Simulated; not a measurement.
# The 1T-CrSSe monolayer under a gate

Wanted: Fermi level and gate voltage of the 1T-CrSSe monolayer as it is charged.

Program: an electronic-structure code. Level of theory: plane-wave DFT, PBE-D3(BJ), built-in PAW. Results are calculated unless marked as measured.

### Step 1. The structure

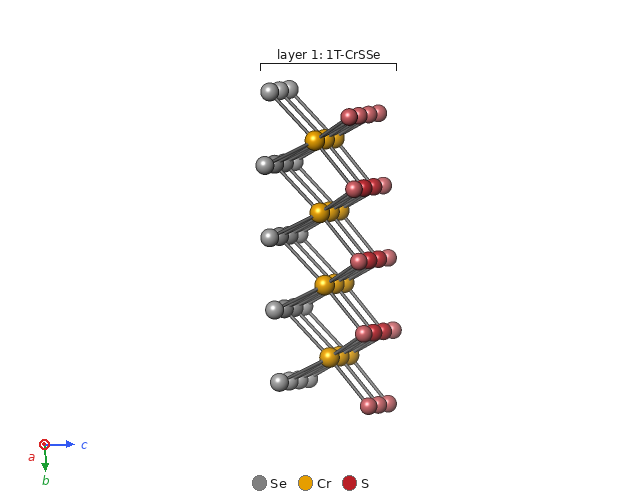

Start, viewed from the side, with the c axis across the page; selenium grey, chromium orange, sulfur red. 2×3×1 cells are drawn. Some periodic images of atoms are drawn too.

The cell holds 3 atoms: 1 Se, 1 Cr and 1 S. Cell: a = 3.125 Å, b = 3.125 Å, c = 37.248 Å, α = 90.0°, β = 90.0°, γ = 120.0°. Vacuum lies along c.

Structure file:

```cif
data_structure
_symmetry_space_group_name_H-M 'P 1'
_symmetry_Int_Tables_number 1
_cell_length_a 3.1250
_cell_length_b 3.1250
_cell_length_c 37.2485
_cell_angle_alpha 90.000
_cell_angle_beta 90.000
_cell_angle_gamma 120.000
_cell_volume 315.02
loop_
_atom_site_label
_atom_site_type_symbol
_atom_site_fract_x
_atom_site_fract_y
_atom_site_fract_z
_atom_site_occupancy
Se1 Se 0.66667 0.33333 0.45774 1
Cr2 Cr 0.00000 0.00000 0.50306 1
S3 S 0.33333 0.66667 0.54226 1
```

### Step 2. Relaxing the slab

The starting cell is a guess, so the in-plane lattice and the atoms are relaxed first, with the slab cut off from its images along the normal.

File input.yaml:

```yaml
crystal:
  lattice:
    - [3.125, 0.0, 0.0]
    - [-1.5625, 2.7063293868, 0.0]
    - [0.0, 0.0, 37.2484613474]
  atoms:
    - { symbol: Se, position: [0.6666666667, 0.3333333333, 0.4577370281] }
    - { symbol: Cr, position: [0.0, 0.0, 0.5030645829], spin: 3.0 }
    - { symbol: S, position: [0.3333333333, 0.6666666667, 0.5422629719] }
  periodic: [true, true, false]
magnetization:
  spin_polarized: true
kpoints:
  mp_grid: { grid: [12, 12, 1] }
hamiltonian:
  xc: pbe
  dispersion: d3bj
scf:
  occupations: { method: fermi_dirac, width: 0.05 }
  convergence: { dr2_threshold: 1.0e-09 }
relax:
  f_tol: 0.004
  max_steps: 90
  cell: {}
output:
  write_potential: true
  write_density: true
  volumetric_format: npy
```

The run is started by

```console
> dft run input.yaml --threads 8 --pin off --max-ram 12288MiB --backend cpu --events-out ev --progress --plain --runs-dir out
```

Numbers of over 12 decimals in the logs are rounded to 6 here.

Log:

```text
Warning: relax.cell: scf.convergence.dr2_threshold = 1e-9 eV is looser than the 1.73528729265e-10 eV advised for a relaxation that steers and ends on the stress (1e-10 eV for each atom of the cell: 3, times the square of relax.cell.stress_2d_tol = 0.05 N/m over 13.1 Å (the atoms' height at the walk's start and 5 Å past either face), 3.803e-2 GPa, over a crystal's default 0.05). What an SCF threshold leaves in a stress goes as its square root, and in the free energy as the threshold itself, and one threshold admits the most on a small cell: [figures from the program's tests cut] Set scf.convergence.dr2_threshold to 1.73528729265e-10 eV or tighter. [rest of the remark cut]
Engine: dft, x86_64-unknown-linux-gnu
Pseudopotentials: kind: paw
Pseudopotential: Se, paw, valence charge 16, recommended cutoff 420 eV (normal), Se.paw
Pseudopotential: Cr, paw, valence charge 14, recommended cutoff 420 eV (normal), Cr.paw
Pseudopotential: S, paw, valence charge 6, recommended cutoff 420 eV (normal), S.paw
Functional definition: PBE
  parameter kappa = 0.804
  parameter beta = 0.066725
  exchange = pbe_x(kappa = kappa, mu = beta*pi^2/3)
  correlation = pbe_c(beta = beta)
Crystal: 3 atoms, lattice volume = 315.021 Å³
Basis set: ecut = 420 eV, 6113 PW (Γ), exchange–correlation on 48×48×500 points (8 copies of the dense FFT grid, shifted against one another)
Bands: 24, of which v1, the nominal top of the filled ones, is band 18 counted from 1 (17 counted from 0)
Symmetry: 6 space group operations
Space group: P3m1 (ITA 156), of the structure as read, at distance tolerance 6.8e-5 Å
Magnetic group: BNS 156.49 (UNI 1279), of the structure as read, at distance tolerance 6.8e-5 Å
k-points: 19 of 144 (time reversal used)
Non-local potential: Se, projectors of the file, l = 0: 2, l = 1: 2, l = 2: 3, l = 3: 1
Non-local potential: Cr, projectors of the file, l = 0: 3, l = 1: 2, l = 2: 3, l = 3: 1
Non-local potential: S, projectors of the file, l = 0: 2, l = 1: 2, l = 2: 2
PAW form: soft (Blöchl's): semilocal exchange-correlation on the pseudo side does not see the compensation charge
PAW one-centre angular grid: Se, 590 points (default); XC on 64 Gauss nodes
PAW one-centre angular grid: Cr, 590 points (default); XC on 64 Gauss nodes
PAW one-centre angular grid: S, 110 points (default); XC on 64 Gauss nodes
Initial density: superposition of atomic densities (neutral atoms: chi_scale 0, normalization atom)
Starting moments: Σ|m| = 3 μB on 1 of 3 sites
Initial wavefunctions: pseudopotential atomic-orbital guess
Functional: x = pbe(κ = 0.804, μ = 0.219515), c = pbe(β = 0.066725)
SCF iter   1: F=—  HF=-9752.356781 eV  |F-HF|=—  |Δ(HF+E_count)|=         —  Δρ=3.20e-2 (↑3.20e-2 ↓1.67e-2)  dr2=7.65e0  dr2_m=3.46e-1  M=2.014 μB ∫|m|=2.491 μB  β_m=0.30  ethr=3.10e-3  ⟨swp⟩=16.2  Hψ=7754  notcnv=0
Mixer restart at iter 1: flushing history
preconditioner: auto → LDOS  [metal: Δε(μ)=0.072 eV  Ē_g=9.304 eV  σ=0.050 eV  W_gap=0.33  n_scr=22 (ndim 8)  ℏωp=8.9 eV  f_vac=0.804  D(μ)=2.84/eV (n_scr^D=14)]
spin=Collinear: LDOS preconditioning applied to the charge; magnetization (m = ρ↑ − ρ↓) channel mixes plain (no charge-response kernel on spin).
SCF iter   2: F=—  HF=-9751.260198 eV  |F-HF|=—  |Δ(HF+E_count)|=    1.10e0  Δρ=1.70e-2 (↑1.70e-2 ↓1.12e-2)  dr2=2.89e0  dr2_m=1.02e-1  M=2.060 μB ∫|m|=2.552 μB  β_m=0.47  ethr=3.10e-3  ⟨swp⟩=3.7  Hψ=2241  notcnv=0  defer=36
SCF iter   3: F=—  HF=-9750.925834 eV  |F-HF|=—  |Δ(HF+E_count)|=   3.34e-1  Δρ=3.48e-3 (↑2.40e-3 ↓3.48e-3)  dr2=8.40e-2  dr2_m=9.00e-3  M=2.075 μB ∫|m|=2.573 μB  β_m=0.53  ethr=3.10e-3  ⟨swp⟩=4.0  Hψ=2060  notcnv=0  defer=36
SCF iter   4: F=—  HF=-9750.954134 eV  |F-HF|=—  |Δ(HF+E_count)|=         —  Δρ=1.66e-3 (↑1.60e-3 ↓1.66e-3)  dr2=2.76e-3  dr2_m=6.02e-3  M=1.991 μB ∫|m|=2.459 μB  β_m=0.53  ethr=2.33e-4  ⟨swp⟩=3.3  Hψ=2022  notcnv=0  defer=36
SCF iter   5: F=—  HF=-9750.959576 eV  |F-HF|=—  |Δ(HF+E_count)|=   5.44e-3  Δρ=7.33e-4 (↑6.25e-4 ↓7.33e-4)  dr2=4.14e-4  dr2_m=1.03e-3  M=1.995 μB ∫|m|=2.459 μB  β_m=0.73  ethr=7.66e-6  ⟨swp⟩=3.6  Hψ=2003  notcnv=0  defer=36
SCF iter   6: F=—  HF=-9750.961787 eV  |F-HF|=—  |Δ(HF+E_count)|=   2.21e-3  Δρ=1.29e-4 (↑5.97e-5 ↓1.29e-4)  dr2=6.21e-5  dr2_m=1.83e-5  M=1.996 μB ∫|m|=2.452 μB  β_m=0.72  ethr=1.15e-6  ⟨swp⟩=3.4  Hψ=2323  notcnv=0  defer=36
SCF iter   7: F=—  HF=-9750.961805 eV  |F-HF|=—  |Δ(HF+E_count)|=   1.81e-5  Δρ=9.58e-5 (↑8.39e-5 ↓9.58e-5)  dr2=3.97e-6  dr2_m=2.30e-5  M=1.992 μB ∫|m|=2.445 μB  β_m=0.75  ethr=1.73e-7  ⟨swp⟩=3.4  Hψ=1755  notcnv=0  defer=36
SCF iter   8: F=—  HF=-9750.961808 eV  |F-HF|=—  |Δ(HF+E_count)|=   3.64e-6  Δρ=6.34e-5 (↑6.34e-5 ↓6.12e-5)  dr2=2.25e-6  dr2_m=1.10e-5  M=1.990 μB ∫|m|=2.442 μB  β_m=0.87  ethr=1.10e-8  ⟨swp⟩=3.3  Hψ=1750  notcnv=0  defer=36
SCF iter   9: F=—  HF=-9750.961816 eV  |F-HF|=—  |Δ(HF+E_count)|=   7.81e-6  Δρ=1.96e-5 (↑1.96e-5 ↓9.82e-6)  dr2=2.01e-6  dr2_m=4.61e-7  M=1.988 μB ∫|m|=2.439 μB  β_m=0.77  ethr=6.25e-9  ⟨swp⟩=3.1  Hψ=1983  notcnv=0  defer=36
SCF iter  10: F=—  HF=-9750.961816 eV  |F-HF|=—  |Δ(HF+E_count)|=   3.48e-7  Δρ=6.10e-6 (↑4.93e-6 ↓6.10e-6)  dr2=1.16e-7  dr2_m=7.70e-8  M=1.988 μB ∫|m|=2.439 μB  β_m=0.84  ethr=5.59e-9  ⟨swp⟩=3.2  Hψ=1641  notcnv=0  defer=36
SCF iter  11: F=—  HF=-9750.961817 eV  |F-HF|=—  |Δ(HF+E_count)|=   2.05e-7  Δρ=5.21e-6 (↑4.80e-6 ↓5.21e-6)  dr2=1.02e-8  dr2_m=7.10e-8  M=1.988 μB ∫|m|=2.439 μB  β_m=0.79  ethr=3.23e-10  ⟨swp⟩=3.4  Hψ=1774  notcnv=0  defer=36
SCF iter  12: F=—  HF=-9750.961817 eV  |F-HF|=—  |Δ(HF+E_count)|=   1.99e-7  Δρ=4.00e-7 (↑4.00e-7 ↓2.41e-7)  dr2=1.39e-9  dr2_m=1.36e-10  M=1.988 μB ∫|m|=2.439 μB  β_m=0.74  ethr=2.84e-11  ⟨swp⟩=3.4  Hψ=2050  notcnv=0  defer=36
SCF iter  13: F=-9750.961817 eV  HF=-9750.961817 eV  |F-HF|=2.29e-9  |Δ(HF+E_count)|=   8.47e-9  Δρ=6.01e-8 (↑4.74e-8 ↓6.01e-8)  dr2=4.80e-11  dr2_m=3.00e-12  M=1.988 μB ∫|m|=2.439 μB  ethr=2.78e-12  ⟨swp⟩=7.7  Hψ=6264  notcnv=0
SCF 1 converged in 13 iterations: F = -9750.961817 eV  dr2 = 4.80e-11
  greatest PAW one-centre occupation: 1.000 electrons in one spin orbital (limit 2), on the Cr atom at site 1 (counted from 0), in its partial waves of l = 0
relax step   1: F+E_penalty+E_count = -9750.96181686 eV  Δ(F+E_penalty+E_count) = +0.000e0 eV  max|allowed force component| = 7.743e-1 eV/Å  Δτ_max = 0.0000 Å  P = +3.552 N/m  Ω = 315.021 Å³  fix = [c, alpha, beta]  reactions: c +0.000 N/m  (13 SCF iters, accepted)
Crystal: 3 atoms, lattice volume = 337.577 Å³
[...]
relax step   7: F+E_penalty+E_count = -9751.18298653 eV  Δ(F+E_penalty+E_count) = -4.151e-3 eV  max|allowed force component| = 9.372e-4 eV/Å  Δτ_max = 0.0000 Å  P = +0.095 N/m  Ω = 358.207 Å³  fix = [c, alpha, beta]  reactions: c +0.000 N/m  stress off target by 9.47e-2 N/m on what of the cell is left free  SCF on the basis re-selected at this cell (its energy is not comparable with the rows above)  (9 SCF iters)
[...]
relax step   8: F+E_penalty+E_count = -9751.18303486 eV  Δ(F+E_penalty+E_count) = -4.832e-5 eV  max|allowed force component| = 1.085e-3 eV/Å  Δτ_max = 0.0022 Å  P = +0.006 N/m  Ω = 359.065 Å³  energy of the carried Pulay correction = -2.412e-5 eV  fix = [c, alpha, beta]  reactions: c +0.000 N/m  (7 SCF iters, accepted)
iter 1 solved again at ethr=1.10e-6 eV; its pass at ethr=3.10e-3 eV (dr2=3.96e-4 eV) is discarded
SCF iter   1: F=—  HF=-9751.180717 eV  |F-HF|=—  |Δ(HF+E_count)|=         —  Δρ=4.49e-5 (↑4.49e-5 ↓3.94e-5)  dr2=5.33e-7  dr2_m=7.78e-8  M=2.122 μB ∫|m|=2.880 μB  β_m=0.65  ethr=1.10e-6  ⟨swp⟩=4.6  Hψ=10023  notcnv=0
eigensolver tolerance schedule: the retry pair's looser diagonalisation over-reported the residual by 742.03 of it (diagonalisation noise at 0.36 of the residual, at the tolerance the schedule requests for it); recorded, not acted on — ethr = c·dr2/N_el stays at c = 1.0e-1
preconditioner: auto → LDOS  [metal: Δε(μ)=0.046 eV  Ē_g=8.397 eV  σ=0.050 eV  W_gap=0.23  n_scr=16 (ndim 8)  ℏωp=8.3 eV  f_vac=0.817  D(μ)=2.43/eV (n_scr^D=12)]
spin=Collinear: LDOS preconditioning applied to the charge; magnetization (m = ρ↑ − ρ↓) channel mixes plain (no charge-response kernel on spin).
SCF iter   2: F=—  HF=-9751.182488 eV  |F-HF|=—  |Δ(HF+E_count)|=   1.77e-3  Δρ=1.57e-5 (↑1.57e-5 ↓1.38e-5)  dr2=7.20e-8  dr2_m=9.61e-9  M=2.122 μB ∫|m|=2.880 μB  β_m=0.64  ethr=1.48e-9  ⟨swp⟩=4.2  Hψ=2499  notcnv=0
SCF iter   3: F=—  HF=-9751.183046 eV  |F-HF|=—  |Δ(HF+E_count)|=   5.58e-4  Δρ=9.81e-7 (↑9.81e-7 ↓8.66e-7)  dr2=1.84e-9  dr2_m=5.07e-11  M=2.122 μB ∫|m|=2.880 μB  β_m=0.64  ethr=2.00e-10  ⟨swp⟩=3.8  Hψ=1929  notcnv=0
SCF iter   4: F=—  HF=-9751.183057 eV  |F-HF|=—  |Δ(HF+E_count)|=   1.09e-5  Δρ=1.04e-7 (↑1.00e-7 ↓1.04e-7)  dr2=1.41e-10  dr2_m=2.54e-12  M=2.122 μB ∫|m|=2.880 μB  β_m=0.68  ethr=5.12e-12  ⟨swp⟩=3.7  Hψ=1840  notcnv=0
iter 5 met the thresholds in force, and the SCF goes on: an eigenvalue changes by 0.43 meV, over its tolerance of 0.05 meV (output.eigenvalues, Limitations)
SCF iter   5: F=-9751.183057 eV  HF=-9751.183057 eV  |F-HF|=8.07e-9  |Δ(HF+E_count)|=   1.93e-7  Δρ=3.29e-8 (↑3.16e-8 ↓3.29e-8)  dr2=5.45e-11  dr2_m=5.38e-13  M=2.122 μB ∫|m|=2.880 μB  β_m=0.68  ethr=1.00e-12  ⟨swp⟩=13.7  Hψ=6797  notcnv=0
iter 6 met the thresholds in force, and the SCF goes on: an eigenvalue changes by 0.21 meV, over its tolerance of 0.05 meV (output.eigenvalues, Limitations)
SCF iter   6: F=-9751.183057 eV  HF=-9751.183057 eV  |F-HF|=5.44e-10  |Δ(HF+E_count)|=   7.42e-9  Δρ=3.44e-8 (↑3.44e-8 ↓1.95e-8)  dr2=1.18e-11  dr2_m=2.51e-13  M=2.122 μB ∫|m|=2.880 μB  β_m=1.00  ethr=1.00e-12  ⟨swp⟩=7.5  Hψ=4636  notcnv=0
Mixer restart at iter 6: flushing history
SCF iter   7: F=-9751.183057 eV  HF=-9751.183057 eV  |F-HF|=1.36e-10  |Δ(HF+E_count)|=  6.20e-10  Δρ=2.59e-8 (↑2.59e-8 ↓1.90e-8)  dr2=2.99e-11  dr2_m=6.54e-14  M=2.122 μB ∫|m|=2.880 μB  ethr=1.00e-12  ⟨swp⟩=6.7  Hψ=4685  notcnv=0
SCF 9 converged in 7 iterations: F = -9751.183057 eV  dr2 = 2.99e-11
relax step   9: F+E_penalty+E_count = -9751.18305676 eV  Δ(F+E_penalty+E_count) = -2.190e-5 eV  max|allowed force component| = 1.075e-3 eV/Å  Δτ_max = 0.0000 Å  P = +0.006 N/m  Ω = 359.065 Å³  fix = [c, alpha, beta]  reactions: c +0.000 N/m  stress off target by 5.76e-3 N/m on what of the cell is left free  SCF on the basis re-selected at this cell (its energy is not comparable with the rows above)  (7 SCF iters)
basis re-selected at this cell: Δ(F+E_penalty+E_count) = -2.190e-5 eV, ΔP = -0.000 N/m vs the last step (what re-selecting the basis moved, of the pressure what is left beyond the Pulay correction that the steps carried, after the strain that the cell walked since its last selection, with what the two solves' SCF thresholds leave and, on support functions, any second-order correction that the steps lacked; it is no m [...]
WARN: The output density's exchange-correlation potential varies sharply where the density is thin. Do not read a vacuum level from v_tot or v_xc, or from such a field of the output density. On a cell that repeats whose density bears no net charge and no dipole along the vacuum's axis use v_es (v_loc + v_h of the components); under efield.dipole_correction with no amplitude use v_es + v_field, which holds any externa [...]
SCF converged after 7 iterations
an eigenvalue changed by more than its tolerance at an iteration that met the thresholds in force, so the SCF went on 2 times, its first undamped step at iteration 6: the last check found none over its tolerance
Magnetization: 2.1216 μB (19.0608 up, 16.9392 down)
Absolute magnetization: 2.8690 μB (∫|ρ↑−ρ↓|, with the PAW one-centre terms)
Spin contamination: 0.1966 ħ² per cell (⟨S²⟩ above its minimum at these occupations)
Per-site moments (μB) at R_I (Å): [(-0.170101, 1.036730), (2.166861, 0.949831), (-0.095146, 0.949831)]
Free energy (F): -9751.183057 eV
Harris-Foulkes:  -9751.183057 eV  (|F-HF|=1.36e-10)
Internal energy: -9751.163354 eV  (E = F + TS)
E sigma→0 (E₀):  -9751.173206 eV
Entropy (-TS):   -0.019702 eV (-6.567 meV/atom)
Fermi energy:    -5.577119 eV
--- Per-component energies (eV) ---
  E_band       = -1161.670647
  E_kinetic    = 566.764686
  E_local      = -100860.841235  (includes V_loc(G=0)·N_el)
  E_nonlocal   = -486.001458
  E_hartree    = 50004.074811
  E_xc         = -340.141933
  E_vxc        = -362.558373  (∫ρ·V_xc dr)
  E_paw        = -3708.079406  (= ΣΔE_a)
  E_vpaw       = -27.184115  (= ΣTr[D̂ρ^β])
  E_aug_tail   = -0.000226  (compensation charges beyond the density's cutoff)
  E_ewald      = 45073.830197
  E_disp       = -0.768790  (pairwise vdW)
  E_smearing   = -0.019702  (= −TS)
  E_closure    = 0.000000  (closes the sum)
  Σ components = -9751.183057   (vs F -9751.183057, Δ=0.00e0)
--- Forces (eV/Å), atoms counted from 1 ---
  atom   1  Se     0.00000000     0.00000000    -0.00107521
  atom   2  Cr     0.00000000    -0.00000000     0.00070670
  atom   3  S      0.00000000    -0.00000000     0.00036874
  max |Σ_I F_I| component: 2.37e-7 eV/Å
--- 2D stress c σ (N/m, compression-positive) ---
        0.005765       0.000000       0.000000
       -0.000000       0.005765       0.000000
        0.000000       0.000000       0.000000
  P = ½ c Tr σ = 0.0058 N/m
--- Band table (eV; the first three rows and the last of 38) ---
  k-point 0 ↑: bands = [... 14 lower, -7.2746, -6.8169, -6.8169, -5.9229, -4.6857, -4.6857, -2.4693, -2.4693, ... 2 higher]
  k-point 1 ↑: bands = [... 14 lower, -7.1635, -6.9125, -6.8991, -6.0416, -4.8890, -4.6920, -2.9155, -2.5655, ... 2 higher]
  k-point 2 ↑: bands = [... 14 lower, -7.6147, -7.0691, -6.9147, -6.2181, -5.1887, -4.7851, -3.5922, -2.7453, ... 2 higher]
  k-point 18 ↓: bands = [... 14 lower, -8.6154, -7.8414, -7.8001, -3.8286, -3.6502, -3.5662, -2.7210, -2.3321, ... 2 higher]
  the weakly bound empty levels are not read free of the cell's end (no_gap_told)
--- Relaxed structure (7 steps of the walk, 6 accepted, 2 SCFs on fresh bases) ---
  F+E_penalty+E_count = -9751.18305676 eV   max|allowed force component| = 1.075e-3 eV/Å   (the final SCF, on the basis selected at the relaxed cell)
  cell:  # Å, volume = 359.0645 Å³
    - [3.336313, 1.5640289734080036e-17, 0]
    - [-1.668156, 2.889332, 0]
    - [0, 0, 37.2484613474]
  atoms:
    - { symbol: Se, position: [0.666667, 0.333333, 0.460837] }
    - { symbol: Cr, position: [0, 0, 0.504178] }
    - { symbol: S, position: [0.333333, 0.666667, 0.538049] }
```

The job ended after 35 s (8 threads of Intel Xeon 6975P-C (Granite Rapids), shared host; peak memory 1.1 GiB).

Relaxation path:

```csv
step,energy less that of the first step (eV),largest force component (eV/Å),volume (Å³)
1,0.0000,0.7743,315.02
2,-0.1693,0.3971,337.58
3,-0.2117,0.0616,365.16
4,-0.2170,0.0117,358.43
5,-0.2170,0.0261,357.97
6,-0.2170,0.0009,358.21
7*,-0.2212,0.0009,358.21
8,-0.2212,0.0011,359.06
9*,-0.2212,0.0011,359.06
```

Relaxation steps marked * repeat the geometry before them on a plane-wave basis chosen anew for their cell, so energy and pressure can jump there. Relaxation step 5 was tried and not accepted.

Forces are held to the 6 operations that the run works with; a distortion that breaks them can't arise in this run.

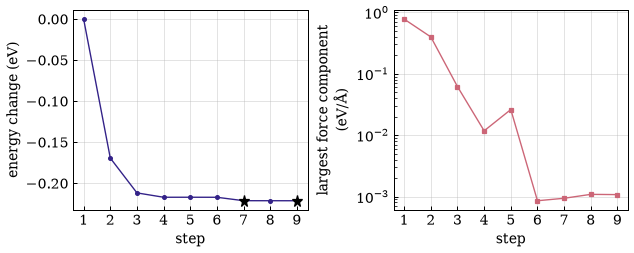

Energy and largest force along the relaxation. Stars mark steps on a basis chosen anew.

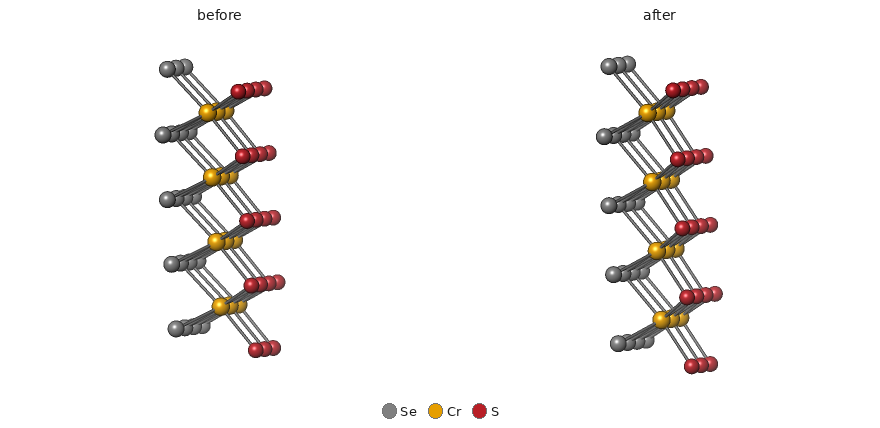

The structure before and after the relaxation, drawn at the same scale.

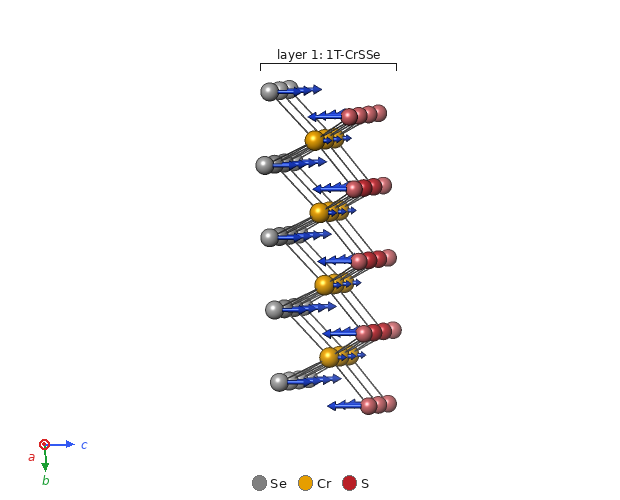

Displacements in the relaxation, exaggerated, measured against the changing cell; the longest in the cell stands for 0.16 Å. 2×3×1 cells are drawn. Some periodic images of atoms are drawn too.

```csv
cell as run,before,after,change
a (Å),3.125,3.336,+6.8 %
b (Å),3.125,3.336,+6.8 %
```

The atoms that moved most (Å, along periodic axes as changes of fractional coordinates times the final cell, across vacuum about the mean position):

```csv
atom,dx,dy,dz,length
S3,0.000,0.000,-0.157,0.157
Se1,0.000,0.000,0.115,0.115
Cr2,0.000,0.000,0.041,0.041
```

Final coordinates:

```xyz
3
Lattice="3.3363 0.0000 0.0000 -1.6682 2.8893 0.0000 0.0000 0.0000 37.2485" Properties=species:S:1:pos:R:3
Se    1.6682    0.9631   17.1655
Cr    0.0000    0.0000   18.7799
S     0.0000    1.9262   20.0415
```

This step gave:

| Quantity | Value |
| --- | --- |
| energy at zero smearing | -9751.1732 eV |
| total moment | 2.122 μB |
| site moments | -0.1701, 2.167, -0.09515 μB |

Site moment by atom:

```
atom  site moment (μB)
 Se1             -0.17
 Cr2              2.17
  S3             -0.10
```

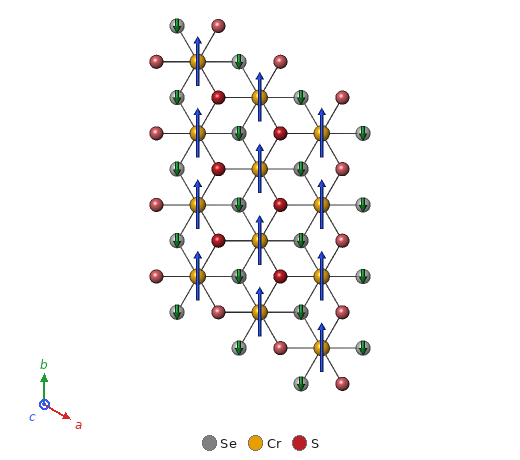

Site moment as arrows, the longest 2.17 μB. Up and down stand for the sign. Arrows give size and sign along the axis of quantisation, drawn up and down the page. Each arrow also spans its atom, so small moments look longer than they are. The two directions have two colours. 2×3×1 cells are drawn. Some periodic images of atoms are drawn too.

The lattice constant a goes from 3.125 to 3.336 Å.

[end of part 1 of 4]

[Logs are printed without paths, hosts, clocks, repeated set-up lines and the standing remarks that a program may print on its own settings, such as how far it seeks lower states.]

[Hosts, paths, dates, database ids (printed as entryN), source tags and the programs' standing remarks are cut or masked in the printed files.]

[Maps of the electrostatic potential energy from the program leave out the sawtooth potential of an applied field or a dipole correction, so their vacuum need not be flat; planar profiles and work functions include it.]
